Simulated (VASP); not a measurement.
# Geometry relaxation of LuAl3N4 (part 1 of 5)

LuAl3N4 (8 atoms in the cell), computed with Kohn-Sham DFT of a periodic cell, PBE, VASP PAW PBE potentials, recommended, no spin polarisation (VASP 6.6.1).

The structure was built on a prototype by a generator; it need not be a known phase.

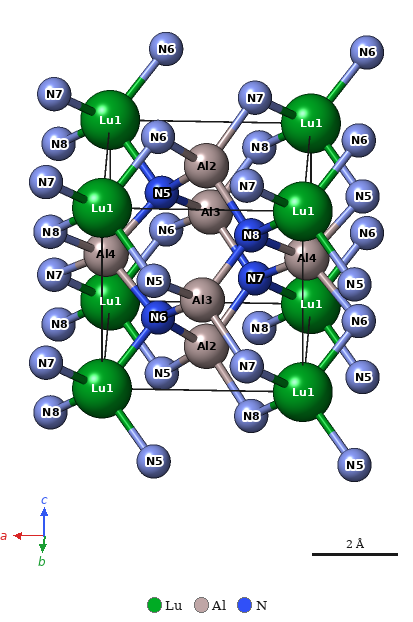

The starting structure (ball-and-stick view of the cell of the calculation, seen at an oblique angle; neighbours outside the cell are drawn fainter; atoms are numbered from 1 in the order of the input). Near neighbours in the crystal (not all of them lie inside the picture): Lu has 4 N at 2.20 Å; Al has 4 N at 2.01 Å; N has 3 Al at 2.01 Å and 1 Lu at 2.20 Å.

**INCAR**
```
PREC     = Normal         # precision mode
ENCUT    = 520            # plane-wave cutoff, eV
EDIFF    = 1E-4           # SCF threshold, eV
ISMEAR   = 0              # smearing method
SIGMA    = 0.15           # smearing width, eV
LREAL    = F              # projectors in reciprocal space
LASPH    = T              # aspherical terms in the spheres
NELM     = 60             # most SCF steps
ALGO     = Fast           # electronic algorithm
ISIF     = 3              # what is computed and relaxed
LWAVE    = F              # write WAVECAR
LCHARG   = F              # write CHGCAR
GGA      = PE             # functional
IBRION   = 2              # ionic algorithm
NSW      = 24             # ionic steps
EDIFFG   = -0.08          # ionic threshold
```

**KPOINTS**
```
Automatic mesh
0
Gamma
  3 3 3
```

**POSCAR**
```
LuAl3N4
1.0
    4.7400000000      0.0000000000      0.0000000000
    0.0000000000      4.7400000000      0.0000000000
    0.0000000000      0.0000000000      4.7400000000
Lu Al N
1 3 4
Direct
    0.0000000000      0.0000000000      0.0000000000
    0.5000000000      0.5000000000      0.0000000000
    0.5000000000      0.0000000000      0.5000000000
    0.0000000000      0.5000000000      0.5000000000
    0.7320000000      0.2680000000      0.7320000000
    0.7320000000      0.7320000000      0.2680000000
    0.2680000000      0.2680000000      0.2680000000
    0.2680000000      0.7320000000      0.7320000000
```

Launch command:
```bash
cat potpaw_PBE.64/Lu/POTCAR potpaw_PBE.64/Al/POTCAR potpaw_PBE.64/N/POTCAR > POTCAR
mpirun -np 4 vasp_std > vasp.out
```

**OSZICAR**
```
N       E                     dE             d eps       ncg     rms          rms(c)
DAV:   1     0.387679749723E+03    0.38768E+03   -0.23298E+04   376   0.437E+03
DAV:   2    -0.797290849554E+01   -0.39565E+03   -0.38397E+03   352   0.694E+02
DAV:   3    -0.644539680799E+02   -0.56481E+02   -0.56025E+02   272   0.150E+02
DAV:   4    -0.685257426732E+02   -0.40718E+01   -0.40493E+01   384   0.409E+01
DAV:   5    -0.687064644597E+02   -0.18072E+00   -0.18065E+00   408   0.693E+00    0.183E+01
RMM:   6    -0.581629264536E+02    0.10544E+02   -0.45334E+01   310   0.285E+01    0.727E+00
RMM:   7    -0.589597868071E+02   -0.79686E+00   -0.10757E+01   366   0.170E+01    0.488E+00
RMM:   8    -0.588289917709E+02    0.13080E+00   -0.20559E+00   330   0.717E+00    0.172E+00
RMM:   9    -0.588059698605E+02    0.23022E-01   -0.25710E-01   363   0.401E+00    0.108E+00
RMM:  10    -0.587887468819E+02    0.17223E-01   -0.35624E-01   359   0.251E+00    0.403E-01
RMM:  11    -0.588034731149E+02   -0.14726E-01   -0.13308E-01   399   0.163E+00    0.608E-01
RMM:  12    -0.587991303296E+02    0.43428E-02   -0.65412E-02   362   0.115E+00    0.164E-01
RMM:  13    -0.588015382588E+02   -0.24079E-02   -0.32112E-02   395   0.777E-01    0.105E-01
RMM:  14    -0.588039267280E+02   -0.23885E-02   -0.25994E-02   388   0.538E-01    0.980E-02
RMM:  15    -0.588052252292E+02   -0.12985E-02   -0.14810E-02   281   0.381E-01    0.994E-02
RMM:  16    -0.588067471887E+02   -0.15220E-02   -0.15728E-02   262   0.319E-01    0.173E-01
RMM:  17    -0.588075647829E+02   -0.81759E-03   -0.10427E-02   277   0.304E-01    0.156E-01
RMM:  18    -0.588083246750E+02   -0.75989E-03   -0.93825E-03   277   0.301E-01    0.688E-02
RMM:  19    -0.588089269725E+02   -0.60230E-03   -0.67562E-03   207   0.230E-01    0.723E-02
RMM:  20    -0.588094714418E+02   -0.54447E-03   -0.62042E-03   230   0.211E-01    0.710E-02
RMM:  21    -0.588098573596E+02   -0.38592E-03   -0.44681E-03   217   0.199E-01    0.453E-02
RMM:  22    -0.588102330950E+02   -0.37574E-03   -0.42313E-03   205   0.184E-01    0.512E-02
RMM:  23    -0.588104871251E+02   -0.25403E-03   -0.30007E-03   208   0.183E-01    0.132E-02
RMM:  24    -0.588107578659E+02   -0.27074E-03   -0.30134E-03   161   0.152E-01    0.136E-02
RMM:  25    -0.588109533471E+02   -0.19548E-03   -0.22141E-03   151   0.135E-01    0.263E-02
RMM:  26    -0.588111397024E+02   -0.18636E-03   -0.21400E-03   156   0.131E-01    0.249E-02
RMM:  27    -0.588112668451E+02   -0.12714E-03   -0.14654E-03   133   0.122E-01    0.128E-02
RMM:  28    -0.588114077712E+02   -0.14093E-03   -0.15987E-03   152   0.114E-01    0.172E-02
RMM:  29    -0.588115040341E+02   -0.96263E-04   -0.11144E-03   135   0.107E-01    0.259E-02
RMM:  30    -0.588116139981E+02   -0.10996E-03   -0.12569E-03   150   0.104E-01    0.238E-02
RMM:  31    -0.588116862310E+02   -0.72233E-04   -0.86506E-04   125   0.101E-01
   1 F= -.58811686E+02 E0= -.58811686E+02  d E =-.588117E+02
       N       E                     dE             d eps       ncg     rms          rms(c)
DAV:   1    -0.147257840816E+03   -0.88446E+02   -0.42204E+02   448   0.539E+02    0.119E+02
RMM:   2     0.529726068008E+03    0.67698E+03    0.14208E+03   364   0.207E+03    0.624E+01
RMM:   3     0.762596366572E+03    0.23287E+03    0.18169E+03   413   0.114E+03    0.118E+02
RMM:   4     0.873754105414E+03    0.11116E+03    0.77125E+02   419   0.744E+02    0.688E+01
RMM:   5     0.924259298852E+03    0.50505E+02   -0.28915E+02   451   0.214E+02    0.941E+01
RMM:   6     0.997342419100E+03    0.73083E+02    0.58088E+02   452   0.263E+02    0.210E+02
RMM:   7     0.956756183451E+03   -0.40586E+02   -0.18958E+02   453   0.130E+02    0.337E+02
RMM:   8     0.998305068855E+03    0.41549E+02    0.93216E+01   454   0.120E+02    0.305E+02
RMM:   9     0.100235122373E+04    0.40462E+01    0.18219E+01   466   0.102E+02    0.299E+02
RMM:  10     0.100368613460E+04    0.13349E+01    0.10194E+01   469   0.951E+01    0.300E+02
RMM:  11     0.101138358080E+04    0.76974E+01    0.21408E+01   452   0.948E+01    0.268E+02
RMM:  12     0.102184606987E+04    0.10462E+02    0.41556E+01   454   0.956E+01    0.241E+02
RMM:  13     0.105225758609E+04    0.30412E+02    0.12692E+02   449   0.107E+02    0.149E+02
RMM:  14     0.106868356435E+04    0.16426E+02    0.80286E+01   457   0.108E+02    0.634E+01
RMM:  15     0.107251993769E+04    0.38364E+01    0.22313E+01   452   0.103E+02    0.603E+01
RMM:  16     0.107640225558E+04    0.38823E+01    0.28409E+01   469   0.103E+02    0.657E+01
RMM:  17     0.107859701219E+04    0.21948E+01    0.14693E+01   467   0.101E+02    0.622E+01
RMM:  18     0.108243688346E+04    0.38399E+01    0.22395E+01   457   0.104E+02    0.456E+01
RMM:  19     0.108522551709E+04    0.27886E+01    0.99054E+00   457   0.106E+02    0.343E+01
RMM:  20     0.108725619815E+04    0.20307E+01   -0.16355E+01   465   0.113E+02    0.144E+01
RMM:  21     0.108876041603E+04    0.15042E+01    0.13372E+01   461   0.113E+02    0.132E+01
RMM:  22     0.108699107381E+04   -0.17693E+01   -0.23405E+01   465   0.111E+02    0.131E+01
RMM:  23     0.108601874973E+04   -0.97232E+00   -0.13469E+01   463   0.112E+02    0.163E+01
RMM:  24     0.108541875753E+04   -0.59999E+00   -0.94539E+00   453   0.110E+02    0.164E+01
RMM:  25     0.107809584261E+04   -0.73229E+01   -0.73616E+01   452   0.113E+02    0.202E+01
RMM:  26     0.107803970778E+04   -0.56135E-01   -0.81562E+00   451   0.110E+02    0.195E+01
RMM:  27     0.107629459013E+04   -0.17451E+01   -0.22971E+01   452   0.108E+02    0.947E+00
RMM:  28     0.107637069605E+04    0.76106E-01   -0.47447E+00   454   0.106E+02    0.126E+01
RMM:  29     0.107557348507E+04   -0.79721E+00   -0.11076E+01   461   0.105E+02    0.136E+01
RMM:  30     0.107447201700E+04   -0.11015E+01   -0.12261E+01   448   0.105E+02    0.151E+01
RMM:  31     0.107412049681E+04   -0.35152E+00   -0.66704E+00   454   0.105E+02    0.156E+01
RMM:  32     0.107388134385E+04   -0.23915E+00   -0.57372E+00   453   0.104E+02    0.166E+01
RMM:  33     0.107416816413E+04    0.28682E+00   -0.14302E+00   450   0.103E+02    0.161E+01
RMM:  34     0.107435807777E+04    0.18991E+00   -0.32752E+00   450   0.102E+02    0.159E+01
RMM:  35     0.107497661707E+04    0.61854E+00    0.11052E+00   425   0.101E+02    0.144E+01
RMM:  36     0.107548711718E+04    0.51050E+00    0.83650E-01   441   0.100E+02    0.141E+01
RMM:  37     0.107495403907E+04   -0.53308E+00   -0.69768E+00   422   0.100E+02    0.147E+01
RMM:  38     0.107528034409E+04    0.32631E+00   -0.15720E+00   444   0.997E+01    0.120E+01
RMM:  39     0.107607623529E+04    0.79589E+00    0.34894E+00   438   0.985E+01    0.127E+01
RMM:  40     0.107614903339E+04    0.72798E-01   -0.32954E+00   441   0.974E+01    0.111E+01
RMM:  41     0.107661270592E+04    0.46367E+00    0.19701E+00   441   0.968E+01    0.122E+01
RMM:  42     0.107669613810E+04    0.83432E-01   -0.17232E+00   430   0.967E+01    0.122E+01
RMM:  43     0.107718576857E+04    0.48963E+00    0.17145E+00   441   0.963E+01    0.124E+01
RMM:  44     0.107707809458E+04   -0.10767E+00   -0.34878E+00   439   0.961E+01    0.122E+01
RMM:  45     0.107758964435E+04    0.51155E+00    0.25045E+00   427   0.957E+01    0.130E+01
RMM:  46     0.107770380270E+04    0.11416E+00   -0.18959E+00   431   0.953E+01    0.125E+01
RMM:  47     0.107803506956E+04    0.33127E+00    0.36480E-01   444   0.949E+01    0.121E+01
RMM:  48     0.107770645383E+04   -0.32862E+00   -0.58102E+00   451   0.946E+01    0.117E+01
RMM:  49     0.107742213618E+04   -0.28432E+00   -0.40968E+00   443   0.946E+01    0.148E+01
RMM:  50     0.107624206632E+04   -0.11801E+01   -0.13037E+01   433   0.944E+01    0.156E+01
RMM:  51     0.107560751557E+04   -0.63455E+00   -0.86894E+00   433   0.940E+01    0.174E+01
RMM:  52     0.107469987832E+04   -0.90764E+00   -0.86850E+00   464   0.949E+01    0.173E+01
RMM:  53     0.107507304765E+04    0.37317E+00   -0.19796E-01   456   0.938E+01    0.177E+01
RMM:  54     0.107441650935E+04   -0.65654E+00   -0.76199E+00   425   0.937E+01    0.198E+01
RMM:  55     0.107435984493E+04   -0.56664E-01   -0.23495E+00   428   0.936E+01    0.207E+01
RMM:  56     0.107417425128E+04   -0.18559E+00   -0.39571E+00   444   0.930E+01    0.216E+01
RMM:  57     0.107339717206E+04   -0.77708E+00   -0.82687E+00   453   0.931E+01    0.237E+01
RMM:  58     0.107308406050E+04   -0.31311E+00   -0.45254E+00   426   0.927E+01    0.250E+01
RMM:  59     0.107289699927E+04   -0.18706E+00   -0.35105E+00   428   0.924E+01    0.260E+01
RMM:  60     0.107203635253E+04   -0.86065E+00   -0.10229E+01   422   0.918E+01
   2 F= 0.10720364E+04 E0= 0.10720766E+04  d E =0.113085E+04
       N       E                     dE             d eps       ncg     rms          rms(c)
DAV:   1    -0.193999993195E+04   -0.30129E+04   -0.27370E+04   448   0.329E+03    0.206E+02
RMM:   2    -0.838032895579E+02    0.18562E+04   -0.17273E+03   428   0.294E+02    0.858E+01
RMM:   3     0.434082770264E+03    0.51789E+03   -0.69544E+02   459   0.238E+02    0.657E+01
RMM:   4     0.493224426200E+03    0.59142E+02   -0.44147E+02   464   0.295E+02    0.428E+01
RMM:   5     0.472373831319E+03   -0.20851E+02   -0.21592E+02   468   0.203E+02    0.182E+01
RMM:   6     0.451528959255E+03   -0.20845E+02   -0.22403E+02   470   0.178E+02    0.980E+00
RMM:   7     0.431797225741E+03   -0.19732E+02   -0.21591E+02   461   0.165E+02    0.164E+01
RMM:   8     0.421399487513E+03   -0.10398E+02   -0.12709E+02   466   0.150E+02    0.114E+01
RMM:   9     0.423199457996E+03    0.18000E+01   -0.36352E+01   466   0.144E+02    0.189E+01
RMM:  10     0.415830902429E+03   -0.73686E+01   -0.21336E+01   468   0.133E+02    0.188E+01
RMM:  11     0.409978908897E+03   -0.58520E+01    0.81137E+00   468   0.155E+02    0.333E+01
RMM:  12     0.402799283968E+03   -0.71796E+01   -0.38596E+01   468   0.148E+02    0.439E+01
RMM:  13     0.393353421136E+03   -0.94459E+01   -0.96686E+01   455   0.131E+02    0.455E+01
RMM:  14     0.384436832599E+03   -0.89166E+01   -0.49905E+01   456   0.114E+02    0.481E+01
RMM:  15     0.384825048293E+03    0.38822E+00   -0.54842E+01   458   0.105E+02    0.510E+01
RMM:  16     0.387551259072E+03    0.27262E+01   -0.19265E+01   461   0.104E+02    0.571E+01
RMM:  17     0.379491457755E+03   -0.80598E+01   -0.25795E+01   455   0.971E+01    0.599E+01
RMM:  18     0.371578512476E+03   -0.79129E+01   -0.39686E+01   454   0.894E+01    0.624E+01
RMM:  19     0.367052149130E+03   -0.45264E+01   -0.30742E+01   461   0.842E+01    0.649E+01
RMM:  20     0.353861099349E+03   -0.13191E+02   -0.13081E+01   454   0.871E+01    0.666E+01
RMM:  21     0.350973211070E+03   -0.28879E+01   -0.35828E+01   462   0.853E+01    0.709E+01
RMM:  22     0.345754460186E+03   -0.52188E+01   -0.20516E+01   457   0.852E+01    0.759E+01
RMM:  23     0.367335504997E+03    0.21581E+02   -0.33288E+01   453   0.961E+01    0.777E+01
RMM:  24     0.363696615443E+03   -0.36389E+01   -0.13033E+01   456   0.718E+01    0.812E+01
RMM:  25     0.360614885497E+03   -0.30817E+01   -0.13823E+01   450   0.681E+01    0.843E+01
RMM:  26     0.357300931889E+03   -0.33140E+01   -0.80020E+00   458   0.655E+01    0.866E+01
RMM:  27     0.358808114233E+03    0.15072E+01   -0.20870E+01   451   0.640E+01    0.886E+01
RMM:  28     0.372813691927E+03    0.14006E+02   -0.17441E+01   452   0.623E+01    0.914E+01
RMM:  29     0.360364900745E+03   -0.12449E+02    0.78918E+00   452   0.636E+01    0.905E+01
RMM:  30     0.360291526418E+03   -0.73374E-01   -0.60938E+00   453   0.578E+01    0.928E+01
RMM:  31     0.362891415101E+03    0.25999E+01   -0.90575E+00   446   0.569E+01    0.946E+01
RMM:  32     0.373929107076E+03    0.11038E+02    0.15935E+00   452   0.564E+01    0.960E+01
RMM:  33     0.380104037396E+03    0.61749E+01   -0.18286E+00   451   0.554E+01    0.948E+01
RMM:  34     0.375644329984E+03   -0.44597E+01    0.10240E+01   454   0.533E+01    0.942E+01
RMM:  35     0.358965421752E+03   -0.16679E+02   -0.34565E+00   451   0.611E+01    0.934E+01
RMM:  36     0.359825695000E+03    0.86027E+00   -0.13156E+01   453   0.533E+01    0.936E+01
RMM:  37     0.349484694072E+03   -0.10341E+02   -0.93160E+00   455   0.561E+01    0.930E+01
RMM:  38     0.350382873730E+03    0.89818E+00   -0.13013E+01   454   0.517E+01    0.944E+01
RMM:  39     0.346483340687E+03   -0.38995E+01    0.15620E+00   459   0.527E+01    0.950E+01
RMM:  40     0.354273530856E+03    0.77902E+01   -0.75405E+00   460   0.538E+01    0.968E+01
RMM:  41     0.353051538078E+03   -0.12220E+01   -0.12849E+01   450   0.499E+01    0.989E+01
RMM:  42     0.348667252838E+03   -0.43843E+01   -0.14864E+01   444   0.509E+01    0.100E+02
RMM:  43     0.346310664621E+03   -0.23566E+01   -0.14204E+01   452   0.499E+01    0.102E+02
RMM:  44     0.342329682044E+03   -0.39810E+01   -0.26378E+01   452   0.497E+01    0.104E+02
RMM:  45     0.337306183101E+03   -0.50235E+01   -0.27273E+01   452   0.500E+01    0.106E+02
RMM:  46     0.343748660010E+03    0.64425E+01   -0.14137E+01   451   0.482E+01    0.110E+02
RMM:  47     0.354313609037E+03    0.10565E+02   -0.10751E+01   453   0.483E+01    0.113E+02
RMM:  48     0.340320785963E+03   -0.13993E+02   -0.36508E+00   452   0.525E+01    0.114E+02
RMM:  49     0.344887108837E+03    0.45663E+01   -0.10686E+01   466   0.462E+01    0.117E+02
RMM:  50     0.337872102529E+03   -0.70150E+01   -0.70748E-01   450   0.482E+01    0.118E+02
RMM:  51     0.335582971785E+03   -0.22891E+01   -0.73441E+00   445   0.443E+01    0.120E+02
RMM:  52     0.280938903928E+03   -0.54644E+02   -0.26591E+01   466   0.135E+02    0.128E+02
RMM:  53     0.251383070315E+03   -0.29556E+02   -0.58312E+01   460   0.762E+01    0.134E+02
RMM:  54     0.252213871479E+03    0.83080E+00   -0.27560E+01   458   0.635E+01    0.138E+02
RMM:  55     0.228103888332E+03   -0.24110E+02   -0.35847E+01   455   0.686E+01    0.143E+02
RMM:  56     0.257952583721E+03    0.29849E+02   -0.27468E+01   453   0.692E+01    0.142E+02
RMM:  57     0.247628847459E+03   -0.10324E+02   -0.51666E+01   466   0.827E+01    0.148E+02
RMM:  58     0.297095458928E+03    0.49467E+02    0.31127E+00   466   0.737E+01    0.155E+02
RMM:  59     0.333762633153E+03    0.36667E+02   -0.91981E+00   460   0.618E+01    0.157E+02
RMM:  60     0.368931800784E+03    0.35169E+02   -0.16979E+01   463   0.655E+01
   3 F= 0.36893180E+03 E0= 0.36893180E+03  d E =0.427743E+03
       N       E                     dE             d eps       ncg     rms          rms(c)
DAV:   1    -0.475359306750E+03   -0.80912E+03   -0.80316E+03   432   0.236E+02    0.210E+02
RMM:   2     0.815490320417E+03    0.12908E+04    0.42708E+03   375   0.204E+03    0.842E+01
RMM:   3     0.146676231482E+04    0.65127E+03    0.92178E+02   422   0.901E+02    0.255E+01
RMM:   4     0.172834770280E+04    0.26159E+03    0.16669E+03   474   0.475E+02    0.195E+01
RMM:   5     0.184110252312E+04    0.11275E+03    0.13226E+03   477   0.464E+02    0.236E+01
RMM:   6     0.184130041910E+04    0.19790E+00    0.49449E+02   473   0.404E+02    0.220E+01
RMM:   7     0.184523272346E+04    0.39323E+01    0.54502E+02   477   0.385E+02    0.390E+01
RMM:   8     0.185308023792E+04    0.78475E+01    0.43060E+02   476   0.376E+02    0.417E+01
RMM:   9     0.184398732410E+04   -0.90929E+01    0.37570E+00   471   0.347E+02    0.426E+01
RMM:  10     0.183339922167E+04   -0.10588E+02   -0.48321E+01   478   0.336E+02    0.316E+01
RMM:  11     0.180746307726E+04   -0.25936E+02   -0.13420E+02   475   0.326E+02    0.294E+01
RMM:  12     0.177947066601E+04   -0.27992E+02   -0.19828E+02   476   0.314E+02    0.311E+01
RMM:  13     0.175285888032E+04   -0.26612E+02   -0.20342E+02   472   0.303E+02    0.281E+01
RMM:  14     0.172289565241E+04   -0.29963E+02   -0.18351E+02   479   0.297E+02    0.271E+01
RMM:  15     0.169488868048E+04   -0.28007E+02   -0.26314E+02   472   0.289E+02    0.273E+01
RMM:  16     0.166720447302E+04   -0.27684E+02   -0.27343E+02   470   0.281E+02    0.287E+01
RMM:  17     0.164050934299E+04   -0.26695E+02   -0.25284E+02   474   0.275E+02    0.306E+01
RMM:  18     0.161594761795E+04   -0.24562E+02   -0.24179E+02   470   0.268E+02    0.321E+01
RMM:  19     0.159222377480E+04   -0.23724E+02   -0.23383E+02   474   0.263E+02    0.362E+01
RMM:  20     0.157001358936E+04   -0.22210E+02   -0.22746E+02   477   0.256E+02    0.411E+01
RMM:  21     0.154813179564E+04   -0.21882E+02   -0.21431E+02   473   0.251E+02    0.455E+01
RMM:  22     0.152792881144E+04   -0.20203E+02   -0.20203E+02   468   0.245E+02    0.472E+01
RMM:  23     0.150930042745E+04   -0.18628E+02   -0.17033E+02   472   0.242E+02    0.494E+01
RMM:  24     0.149185885768E+04   -0.17442E+02   -0.16853E+02   476   0.237E+02    0.532E+01
RMM:  25     0.147492087772E+04   -0.16938E+02   -0.16962E+02   474   0.234E+02    0.571E+01
RMM:  26     0.145958840971E+04   -0.15332E+02   -0.16895E+02   470   0.230E+02    0.602E+01
RMM:  27     0.144465858143E+04   -0.14930E+02   -0.15221E+02   473   0.226E+02    0.639E+01
RMM:  28     0.143142203619E+04   -0.13237E+02   -0.12876E+02   472   0.223E+02    0.681E+01
RMM:  29     0.142223321439E+04   -0.91888E+01   -0.10967E+02   468   0.220E+02    0.724E+01
RMM:  30     0.141139288068E+04   -0.10840E+02   -0.10289E+02   475   0.217E+02    0.768E+01
RMM:  31     0.140170619096E+04   -0.96867E+01   -0.94074E+01   472   0.215E+02    0.809E+01
RMM:  32     0.139342687229E+04   -0.82793E+01   -0.83192E+01   469   0.212E+02    0.847E+01
RMM:  33     0.138544105744E+04   -0.79858E+01   -0.73118E+01   473   0.211E+02    0.877E+01
RMM:  34     0.137889718427E+04   -0.65439E+01   -0.66558E+01   467   0.209E+02    0.910E+01
```

The PBE cell relaxation behind this (8 atoms in its input) needed 1.7 min of wall time on 4 MPI ranks of Intel Xeon 6975P-C (Granite Rapids). The host was shared with other jobs, which can slow a run.
